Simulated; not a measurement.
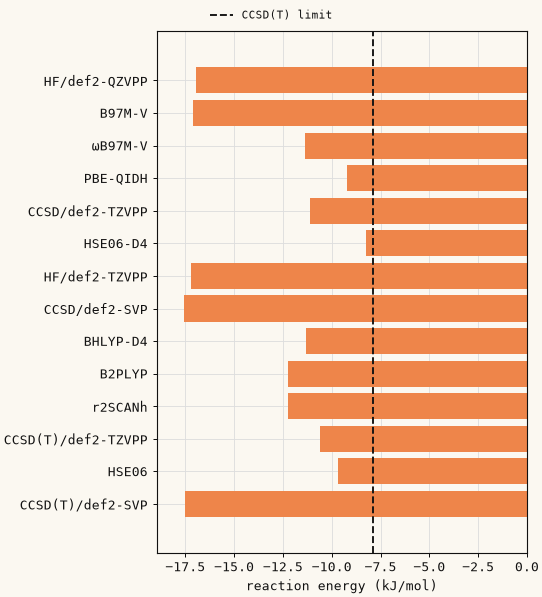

Electronic reaction energy of C₂H₈BN (CB(C)N) + H₂O (O) → C₂H₇BO (CB(C)O) + NH₃ (N) (SMILES in brackets) at several levels (functionals in def2-TZVPP unless a basis is named), isolated molecules at PBE0-D4 triple-zeta geometries, minima by their frequencies, no zero-point or thermal terms. The line is frozen-core CCSD(T) at the basis limit (MP2 extrapolated from triple and quadruple zeta, plus CCSD(T) less MP2 in a smaller set). PBE-QIDH and B2PLYP hold a correlation term that converges slowly with the basis, so part of the distance to the limit is basis error. No dispersion term is added to PBE-QIDH, B2PLYP, r2SCANh and HSE06. The distance of CCSD/def2-TZVPP, CCSD/def2-SVP, CCSD(T)/def2-TZVPP and CCSD(T)/def2-SVP to the limit includes basis error.

What do zero-point energy and temperature add?

Answer. Zero-point change 0.9 kJ/mol; at 298.15 K and 1 bar the CCSD(T) limit plus thermal terms gives an enthalpy of reaction of −7.3 and a free energy of −10.3 kJ/mol (harmonic PBE0-D4 modes, ideal gas).

What range do the values span, the line included?

Answer. From −17.6 kJ/mol (CCSD/def2-SVP) to −7.9 kJ/mol (CCSD(T) limit).
